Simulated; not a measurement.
# Gaps and decay in GaN/AlN stacks, part 3 of 5

How do the layer thicknesses change the gap of GaN/AlN? The crystals are GaN zinc blende(001) and AlN zinc blende(001), on a common net of side 3.164 Å (-1.7 % and +1.7 % against typed lattice constants near PBE's). Layer spacings come from each crystal relaxed along the normal on that net, and the joins take bond lengths estimated from both crystals. The stacks are then relaxed. The first steps treat the bulk crystals alone. LDA has lattice constants of its own, so the true strain differs.

LDA DFT, plane waves, PAW files (the session's first sound run).

So far, gap on path (eV): step 3 (the bulk crystal and its band edges, strain -0.0166, crystal GaN zinc …) 1.90; step 5 (band edges, strain 0.0169, crystal AlN zinc blende(001)) 2.91.

### Step 7. Band edges of the superlattice, atomic layers of each crystal 2×2, k-mesh 8×8×6

The band edges of this cell are searched, off the mesh as well. The next step's energy window follows from its gap.

input.yaml reads:

```yaml
crystal:
  lattice:
    - [3.164, 0.0, 0.0]
    - [0.0, 3.164, 0.0]
    - [0.0, 0.0, 4.3095153978]
  atoms:
    - { symbol: Ga, position: [0.0, 0.0, 0.0025583154] }
    - { symbol: "N", position: [0.5, 0.0, 0.2630480991] }
    - { symbol: Al, position: [0.5, 0.5, 0.5026223862] }
    - { symbol: "N", position: [0.0, 0.5, 0.7421077415] }
kpoints:
  mp_grid: { grid: [8, 8, 6] }
  band_path: { path: [VBM, CBM], npoints: 24 }
scf:
  occupations: { method: fixed }
  max_iter: 120
hamiltonian:
  xc: lda
output:
  eigenvalues: true
  write_potential: true
  write_density: true
  volumetric_format: npy
  elf: true
```

Command:

```
$ dft run input.yaml --threads 4 --pin off --max-ram 10240MiB --backend cpu --events-out ev --progress --plain --runs-dir out
```

Numbers of over 12 decimals in the logs are rounded to 6 here.

The program printed:

```text
[...]
Crystal: 4 atoms, lattice volume = 43.142 Å³
Basis set: ecut = 420 eV, 839 PW (Γ)
Bands: 17, of which v1, the nominal top of the filled ones, is band 13 counted from 1 (12 counted from 0)
Symmetry: 4 space group operations
[...]
k-points: 100 of 384 (time reversal used)
[...]
SCF iter   1: F=—  HF=-4971.891213 eV  |F-HF|=—  |Δ(HF+E_count)|=         —  Δρ=1.14e-2  dr2=5.57e-2  ethr=1.77e-3  ⟨swp⟩=4.7  Hψ=7386  notcnv=0  defer=154
[...]
SCF iter   6: F=-4971.874447 eV  HF=-4971.874447 eV  |F-HF|=7.54e-9  |Δ(HF+E_count)|=   7.06e-8  Δρ=1.32e-5  dr2=4.93e-8  ethr=3.85e-10  ⟨swp⟩=4.7  Hψ=6510  notcnv=0
SCF 1 converged in 6 iterations: F = -4971.874447 eV  dr2 = 4.93e-8
[...]
SCF converged after 6 iterations
Free energy (F): -4971.874447 eV
[...]
Internal energy: -4971.874447 eV  (E = F + TS)
E sigma→0 (E₀):  -4971.874447 eV
Fermi energy:    8.195006 eV
[...]
--- Band table (eV; the first three rows and the last of 100) ---
  k-point 0: bands = [... 9 lower, 5.6965, 8.0995, 8.1950, 8.1950, 11.1806, 11.6305, 15.3831, 19.4482]
  k-point 1: bands = [... 9 lower, 5.8282, 7.5220, 7.9999, 7.9999, 11.6475, 12.1947, 15.5496, 18.8686]
  k-point 2: bands = [... 9 lower, 6.1901, 6.4825, 7.5173, 7.5177, 12.7093, 13.2417, 15.9421, 17.6852]
  k-point 99: bands = [... 9 lower, 4.1688, 4.9195, 4.9317, 4.9318, 14.5780, 14.5799, 17.1305, 18.9366]
```

Wall time 1.8 s (4 threads of AMD EPYC 9R45, shared host); peak memory 0.45 GiB; 6.4 s of CPU time.

This step gave:

```yaml
gap_on_the_k_mesh: 2.986 eV
gap_on_path: 2.986 eV, by band count; negative where bands overlap
```

Levels at VBM (eV): -5.34, -2.50, -2.50, -0.10, 0.00, 0.00, 2.99, 3.44, 7.19.

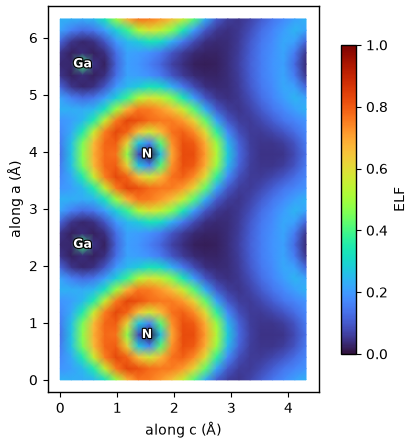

ELF in the ca plane at fractional y = 0.000, with atoms of Ga and N within 0.2 Å of it. It is the smooth field of the valence electrons, not physical close to the nuclei. The map starts off the cell's origin, so that atoms lie inside it.

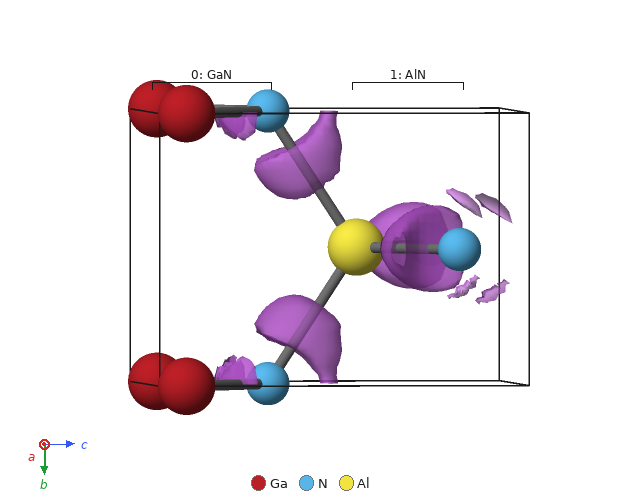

Surface of ELF = 0.82.

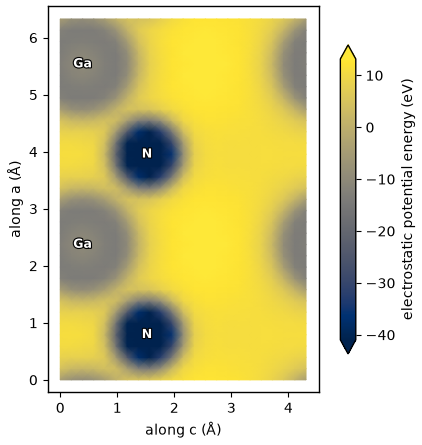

Electrostatic potential energy in the ca plane at fractional y = 0.000, with atoms of Ga and N within 0.2 Å of it. With pseudopotentials it is smooth inside the atoms' cores, unlike the true potential. The map starts off the cell's origin, so that atoms lie inside it.

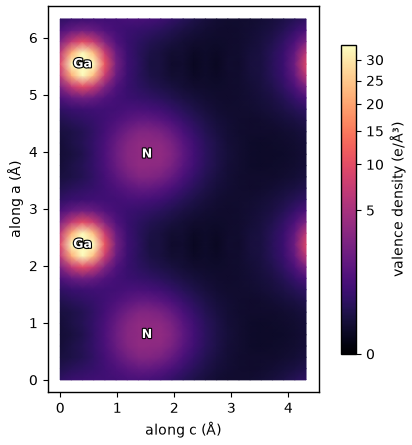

Valence density in the ca plane at fractional y = 0.000, with atoms of Ga and N within 0.2 Å of it. It is the smooth field of the valence electrons, not physical close to the nuclei. The map starts off the cell's origin, so that atoms lie inside it. The colour scale is stretched toward low values.

The searched edges give 2.99 eV, as on the mesh.

### Step 8. Minibands and complex bands along the stacking, atomic layers of each crystal 2×2, k-mesh 8×8×6

This step: LDA DFT, plane waves, PAW files; complex bands by layer matching along the plane's normal.

The whole cell is now the period, so open channels are minibands and Im kz is the decay through the stack.

input.yaml, the sections that differ from step 7:

```yaml
kpoints:
  mp_grid: { grid: [8, 8, 6] }
output:
  eigenvalues: true
  transmission:
    leads: [[0, 0]]
    kpoints: [[0.0, 0.0], [0.5, 0.0]]
    e_range: [-1.5, 4.49]
    de: 0.09
# crystal, scf, hamiltonian: as in step 7
```

The program printed:

```text
[...]
Crystal: 4 atoms, lattice volume = 43.142 Å³
Basis set: ecut = 420 eV, 839 PW (Γ)
Bands: 17, of which v1, the nominal top of the filled ones, is band 13 counted from 1 (12 counted from 0)
Symmetry: 4 space group operations
[...]
k-points: 100 of 384 (time reversal used)
[...]
SCF iter   1: F=—  HF=-4971.891213 eV  |F-HF|=—  |Δ(HF+E_count)|=         —  Δρ=1.14e-2  dr2=5.57e-2  ethr=1.77e-3  ⟨swp⟩=4.7  Hψ=7386  notcnv=0  defer=154
[...]
SCF iter   6: F=-4971.874447 eV  HF=-4971.874447 eV  |F-HF|=7.54e-9  |Δ(HF+E_count)|=   7.06e-8  Δρ=1.32e-5  dr2=4.93e-8  ethr=3.85e-10  ⟨swp⟩=4.7  Hψ=6510  notcnv=0
SCF 1 converged in 6 iterations: F = -4971.874447 eV  dr2 = 4.93e-8
[...]
transmission: 6 of 12 steps passed
transmission: 12 of 12 steps passed
SCF converged after 6 iterations
Free energy (F): -4971.874447 eV
[...]
Internal energy: -4971.874447 eV  (E = F + TS)
E sigma→0 (E₀):  -4971.874447 eV
Fermi energy:    8.195006 eV
[...]
--- Band table (eV; the first three rows and the last of 100) ---
  k-point 0: bands = [... 9 lower, 5.6965, 8.0995, 8.1950, 8.1950, 11.1806, 11.6305, 15.3831, 19.4482]
  k-point 1: bands = [... 9 lower, 5.8282, 7.5220, 7.9999, 7.9999, 11.6475, 12.1947, 15.5496, 18.8686]
  k-point 2: bands = [... 9 lower, 6.1901, 6.4825, 7.5173, 7.5177, 12.7093, 13.2417, 15.9421, 17.6852]
  k-point 99: bands = [... 9 lower, 4.1688, 4.9195, 4.9317, 4.9318, 14.5780, 14.5799, 17.1305, 18.9366]
--- Transmission ---
  basis      : 89 plane waves across, 6 finite elements along
  points     : 2, as listed
  energies   : 67 from -1.500000 to 4.440000 eV about the Fermi level, 0.090000 eV apart; the leads are filled to 1.492798 eV, and channels, transmission and decay are at 1.470000 eV
  crystal 0  : Al1N2Ga1, at the sites [0, 0], period 4.3095 Å: whole cells are its period
    offset         : up to 0.0000 Å between an atom of the period and one for which it stands
    channels       : 0.000000e0 a spin
    conductance    : none, the energies end too early or step too widely for 300 K: set another output.transmission.e_range or a lower de, or, where they end at an eighth of basis.ecutwfc, a higher one
    slowest decay  : 0.2528 /Å at (0.0000, 0.0000)
```

It took 1.4 s on 4 threads; peak memory 0.45 GiB; 5 s of CPU time.

This step gave:

```yaml
decay_constant_at_the_filling_level_zone_centre: 0.2528 Å⁻¹
decay_constant_at_the_filling_level_slowest_listed_point: 0.2528 Å⁻¹
```

Lower lead, k parallel (0, 0); values up to 1.5 1/Å, a degenerate pair printed once or twice; energies at which all values exceed this have no row. Table of Im kz of the slowest decaying states by energy, zero at the highest filled level on the SCF mesh:

| energy (eV) | decay 1 (Å⁻¹) | decay 2 (Å⁻¹) | decay 3 (Å⁻¹) | decay 4 (Å⁻¹) |
| --- | --- | --- | --- | --- |
| -1.500 | 0.0993 | 0.100 | 0.776 | - |
| -0.960 | 0.727 | - | - | - |
| -0.510 | 0.686 | - | - | - |
| 0.030 | 0.0968 | 0.0969 | 0.101 | 0.634 |
| 0.480 | 0.196 | 0.355 | 0.355 | 0.588 |
| 1.020 | 0.241 | 0.491 | 0.491 | 0.529 |
| 1.470 | 0.253 | 0.473 | 0.565 | 0.566 |
| 2.010 | 0.241 | 0.395 | 0.631 | 0.631 |
| 2.460 | 0.202 | 0.316 | 0.673 | 0.673 |
| 3.000 | 0.201 | 0.711 | 0.712 | 1.13 |
| 3.540 | 0.741 | 0.741 | 1.05 | - |
| 3.990 | 0.759 | 0.759 | 0.988 | - |

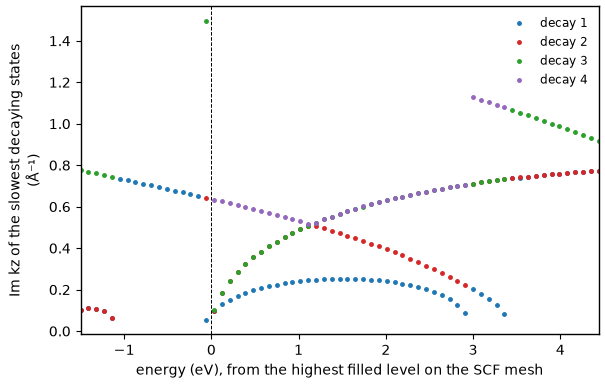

Im kz of the slowest decaying states against energy.

Lower lead, k parallel (0, 0). Re kz of states that move upwards against energy, zero at the highest filled level on the SCF mesh:

| energy (eV) | channel 1 (Å⁻¹) | channel 2 (Å⁻¹) | channel 3 (Å⁻¹) |
| --- | --- | --- | --- |
| -1.5000 | -0.436 | - | - |
| -1.2300 | -0.374 | - | - |
| -0.9600 | -0.617 | -0.616 | -0.312 |
| -0.7800 | -0.531 | -0.531 | -0.269 |
| -0.5100 | -0.410 | -0.410 | -0.200 |
| -0.2400 | -0.270 | -0.270 | -0.112 |
| 0.0300 | - | - | - |
| 0.2100 | - | - | - |
| 0.4800 | - | - | - |
| 0.7500 | - | - | - |
| 1.0200 | - | - | - |
| 1.2900 | - | - | - |
| 1.4700 | - | - | - |
| 1.7400 | - | - | - |
| 2.0100 | - | - | - |
| 2.2800 | - | - | - |
| 2.4600 | - | - | - |
| 2.7300 | - | - | - |
| 3.0000 | 0.0395 | - | - |
| 3.2700 | 0.185 | - | - |
| 3.5400 | 0.100 | 0.268 | - |
| 3.7200 | 0.168 | 0.314 | - |
| 3.9900 | 0.241 | 0.376 | - |
| 4.2600 | 0.304 | 0.434 | - |

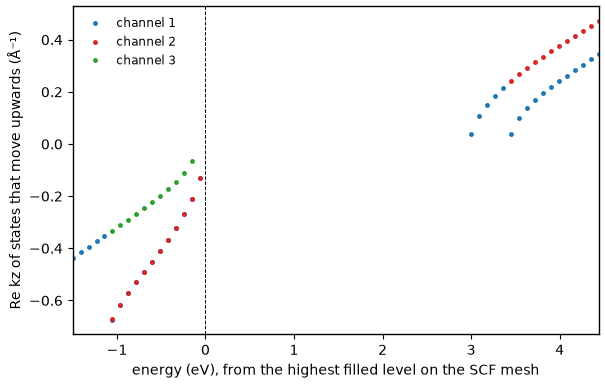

Re kz of states that move upwards, plotted against energy.

Lower lead, k parallel (0.5, 0); values up to 1.5 1/Å, a degenerate pair printed once or twice; energies at which all values exceed this have no row. The Im kz of the slowest decaying states by energy, zero at the highest filled level on the SCF mesh:

| energy (eV) | decay 1 (Å⁻¹) | decay 2 (Å⁻¹) | decay 3 (Å⁻¹) | decay 4 (Å⁻¹) |
| --- | --- | --- | --- | --- |
| -1.500 | 0.733 | 0.986 | 1.35 | - |
| -0.960 | 0.404 | 0.602 | 1.29 | - |
| -0.510 | 0.180 | 0.412 | 0.958 | 1.25 |
| 0.030 | 0.210 | 0.315 | 0.661 | 1.07 |
| 0.480 | 0.283 | 0.384 | 0.741 | 1.11 |
| 1.020 | 0.338 | 0.443 | 0.794 | 1.08 |
| 1.470 | 0.367 | 0.478 | 0.818 | 1.03 |
| 2.010 | 0.387 | 0.508 | 0.833 | 0.972 |
| 2.460 | 0.393 | 0.523 | 0.838 | 0.921 |
| 3.000 | 0.387 | 0.530 | 0.835 | 0.858 |
| 3.540 | 0.365 | 0.526 | 0.795 | 0.826 |
| 3.990 | 0.332 | 0.513 | 0.740 | 0.814 |

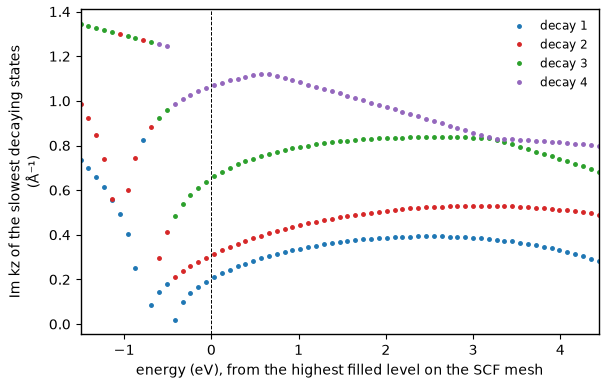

Im kz of the slowest decaying states against energy.

At the listed wavevectors the last open channel is at -0.06 eV and the next at +3.00 eV on the grid. At +1.47 eV, the grid energy nearest the filling level (the middle of the gap on the SCF mesh), the slowest state at the listed wavevectors decays with κ = 0.253 Å⁻¹, its amplitude falling by e over 4.0 Å.

### Step 9. Relaxing the interfaces, stack GaN 4 / AlN 2, atomic layers of each crystal 4×2

This step: LDA DFT, plane waves, PAW files.

System of this step: GaN (4) / AlN (2). The cell holds 6 atoms: 2 Ga, 3 N and 1 Al. Its edges and angles: a = 3.164 Å, b = 3.164 Å, c = 6.899 Å, α = 76.7°, β = 76.7°, γ = 90.0°. Regions: 0: GaN, 4 atoms (2 Ga and 2 N); 1: AlN, 2 atoms (1 Al and 1 N). The structure's axis is c.

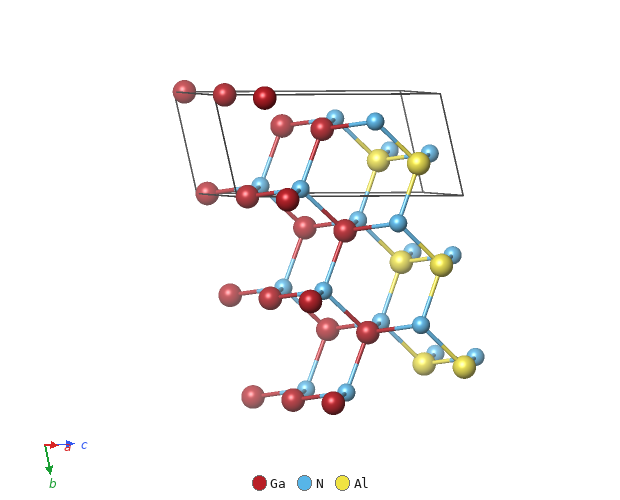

The cell of this step (gallium red, nitrogen blue, aluminium yellow). Bonds to atoms that aren't drawn are left out. 2×3×1 cells are drawn. Some periodic images of atoms are drawn too.

The stack is relaxed at a fixed cell, since the spacings at the joins were only estimated. The total length stays as laid.

input.yaml reads:

```yaml
crystal:
  lattice:
    - [3.164, 0.0, 0.0]
    - [0.0, 3.164, 0.0]
    - [1.582, 1.582, 6.5265826233]
  atoms:
    - { symbol: Ga, position: [0.0, 0.0, 0.0] }
    - { symbol: "N", position: [0.4150754938, -0.0849245062, 0.1698490124] }
    - { symbol: Ga, position: [0.3301509876, 0.3301509876, 0.3396980247] }
    - { symbol: "N", position: [-0.2547735186, 0.2452264814, 0.5095470371] }
    - { symbol: Al, position: [-0.3366417559, -0.3366417559, 0.6732835118] }
    - { symbol: "N", position: [0.0832291363, -0.4167708637, 0.8335417275] }
kpoints:
  mp_grid: { grid: [8, 8, 4] }
scf:
  occupations: { method: fixed }
  max_iter: 120
hamiltonian:
  xc: lda
output:
  eigenvalues: false
  forces: true
relax:
  f_tol: 0.02
  max_steps: 40
```

The program printed:

```text
Warning: crystal.symmetry: narrowed to the stabiliser of the k-point mesh — unitary ops 4 → 1; excluded 3 operations that carry a point of the 8×8×4 mesh (shift [0, 0, 0]) off the mesh (the run samples exactly the mesh kpoints.mp_grid names, as under crystal.symmetry.detect: false, and its converged state has the mesh's symmetry, not the crystal's; ε∞, the Born charges and the force constants of a linear response (`dielectric:` by the response, `phonons.method: dfpt`) are averaged over those of the crystal's operations that the state keeps within a tolerance, where `mesh_tensors`, `unaveraged_element` or `gamma_mean_max_change_ev_ang2` stands beside them; [rest of the remark cut]
[...]
Crystal: 6 atoms, lattice volume = 65.337 Å³
Basis set: ecut = 420 eV, 1297 PW (Γ)
Bands: 28, of which v1, the nominal top of the filled ones, is band 22 counted from 1 (21 counted from 0)
Symmetry: 1 space group operations
k-points: 132 of 256 (time reversal used)
[...]
SCF iter   1: F=—  HF=-9053.966273 eV  |F-HF|=—  |Δ(HF+E_count)|=         —  Δρ=1.18e-2  dr2=9.01e-2  ethr=1.77e-3  ⟨swp⟩=4.8  Hψ=13556  notcnv=0  defer=526
[...]
SCF iter   6: F=-9053.939140 eV  HF=-9053.939141 eV  |F-HF|=4.81e-7  |Δ(HF+E_count)|=   8.91e-7  Δρ=3.13e-5  dr2=7.21e-7  ethr=1.29e-8  ⟨swp⟩=2.5  Hψ=11232  notcnv=0
SCF 1 converged in 6 iterations: F = -9053.939140 eV  dr2 = 7.21e-7
[...]
relax step   1: F+E_penalty+E_count = -9053.93914016 eV  Δ(F+E_penalty+E_count) = +0.000e0 eV  max|allowed force component| = 5.589e-1 eV/Å  Δτ_max = 0.0000 Å  (6 SCF iters, dr2 threshold 1.00e-5 eV, accepted)
[...]
SCF iter   4: F=-9053.952616 eV  HF=-9053.952619 eV  |F-HF|=2.33e-6  |Δ(HF+E_count)|=   1.61e-5  Δρ=6.96e-5  dr2=4.16e-6  ethr=4.44e-8  ⟨swp⟩=4.1  Hψ=12125  notcnv=0
SCF 2 converged in 4 iterations: F = -9053.952616 eV  dr2 = 4.16e-6
relax step   2: F+E_penalty+E_count = -9053.95261630 eV  Δ(F+E_penalty+E_count) = -1.348e-2 eV  max|allowed force component| = 2.693e-1 eV/Å  Δτ_max = 0.0154 Å  (4 SCF iters, dr2 threshold 1.95e-5 eV, accepted)
SCF iter   1: F=—  HF=-9053.956796 eV  |F-HF|=—  |Δ(HF+E_count)|=         —  Δρ=1.41e-3  dr2=2.15e-3  ethr=4.49e-5  ⟨swp⟩=3.1  Hψ=8737  notcnv=0  defer=264
[...]
SCF iter   4: F=-9053.956131 eV  HF=-9053.956133 eV  |F-HF|=1.34e-6  |Δ(HF+E_count)|=   1.10e-5  Δρ=5.66e-5  dr2=2.44e-6  ethr=1.03e-8  ⟨swp⟩=3.0  Hψ=14247  notcnv=0
SCF 3 converged in 4 iterations: F = -9053.956131 eV  dr2 = 2.44e-6
relax step   3: F+E_penalty+E_count = -9053.95613136 eV  Δ(F+E_penalty+E_count) = -3.515e-3 eV  max|allowed force component| = 4.776e-3 eV/Å  Δτ_max = 0.0131 Å  (4 SCF iters, dr2 threshold 4.53e-6 eV, accepted)
[...]
SCF iter   4: F=-9053.956132 eV  HF=-9053.956132 eV  |F-HF|=3.49e-9  |Δ(HF+E_count)|=   6.42e-8  Δρ=3.25e-6  dr2=5.94e-9  ethr=2.27e-10  ⟨swp⟩=4.0  Hψ=12603  notcnv=0
SCF 4 converged in 4 iterations: F = -9053.956132 eV  dr2 = 5.94e-9
relax step   4: F+E_penalty+E_count = -9053.95613193 eV  Δ(F+E_penalty+E_count) = -5.759e-7 eV  max|allowed force component| = 4.454e-3 eV/Å  Δτ_max = 0.0000 Å  (4 SCF iters, accepted)
SCF converged after 4 iterations
Free energy (F): -9053.956132 eV
[...]
Internal energy: -9053.956132 eV  (E = F + TS)
E sigma→0 (E₀):  -9053.956132 eV
Fermi energy:    8.735071 eV
[...]
--- Forces (eV/Å), atoms counted from 1 ---
  atom   1  Ga    -0.00001061     0.00001149    -0.00157313
  atom   2  N      0.00001086    -0.00000939     0.00101418
  atom   3  Ga    -0.00000952     0.00001023     0.00392262
  atom   4  N      0.00000946    -0.00000524    -0.00167583
  atom   5  Al    -0.00000674     0.00000610    -0.00444458
  atom   6  N      0.00000603    -0.00001058     0.00281061
  max |Σ_I F_I| component: 5.39e-5 eV/Å
--- Relaxed structure (4 steps of the walk, 4 accepted, 0 SCFs on fresh bases) ---
  F+E_penalty+E_count = -9053.95613193 eV   max|allowed force component| = 4.454e-3 eV/Å
  atoms:
    - { symbol: Ga, position: [-0.000340971, -0.000339687, 0.000680302] }
    - { symbol: N, position: [0.414516, -0.085484, 0.170968] }
    - { symbol: Ga, position: [0.329362, 0.329363, 0.341276] }
    - { symbol: N, position: [-0.256401, 0.243598, 0.512803] }
    - { symbol: Al, position: [-0.335508, -0.335508, 0.671016] }
    - { symbol: N, position: [0.085412, -0.414589, 0.829177] }
[...]
```

Wall time 4.7 s (4 threads); peak memory 0.55 GiB.

Relaxation path:

| step | energy less that of the first step (eV) | largest force component (eV/Å) |
| --- | --- | --- |
| 1 | 0.0000 | 0.5589 |
| 2 | -0.0135 | 0.2693 |
| 3 | -0.0170 | 0.0048 |
| 4 | -0.0170 | 0.0045 |

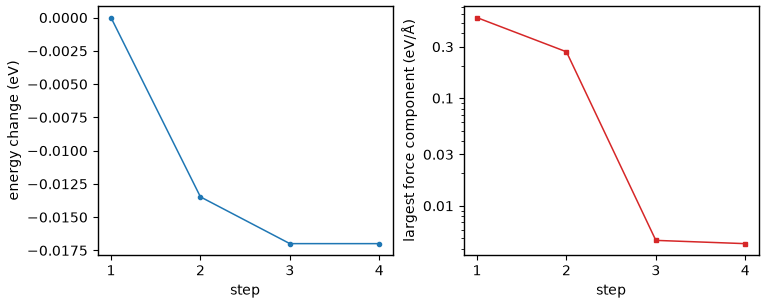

Energy and largest force along the relaxation.

The atoms that moved most (Å):

| atom | dx | dy | dz | length |
| --- | --- | --- | --- | --- |
| N6 | 0.000 | 0.000 | -0.028 | 0.028 |
| N4 | 0.000 | 0.000 | 0.021 | 0.021 |
| Al5 | 0.000 | 0.000 | -0.015 | 0.015 |
| Ga3 | 0.000 | 0.000 | 0.010 | 0.010 |
| N2 | 0.000 | 0.000 | 0.007 | 0.007 |

The relaxed structure:

```cif
data_structure
_symmetry_space_group_name_H-M 'P 1'
_symmetry_Int_Tables_number 1
_cell_length_a 3.1640
_cell_length_b 3.1640
_cell_length_c 6.8994
_cell_angle_alpha 76.744
_cell_angle_beta 76.744
_cell_angle_gamma 90.000
_cell_volume 65.34
loop_
_atom_site_label
_atom_site_type_symbol
_atom_site_fract_x
_atom_site_fract_y
_atom_site_fract_z
_atom_site_occupancy
Ga1 Ga 0.99966 0.99966 0.00068 1
N2 N 0.41452 0.91452 0.17097 1
Ga3 Ga 0.32936 0.32936 0.34128 1
N4 N 0.74360 0.24360 0.51280 1
Al5 Al 0.66449 0.66449 0.67102 1
N6 N 0.08541 0.58541 0.82918 1
```

This step gave:

- free energy: -9053.9561 eV
- Fermi energy: 8.735 eV

The largest force component on a free atom ends at 0.0045 eV/Å.

[end of part 3 of 5]

[Logs are printed without paths, hosts, clocks, repeated set-up lines and the standing remarks that a program may print on its own settings, such as how far it seeks lower states.]

[Hosts, paths, dates, database ids (printed as entryN), source tags and the programs' standing remarks are cut or masked in the printed files.]
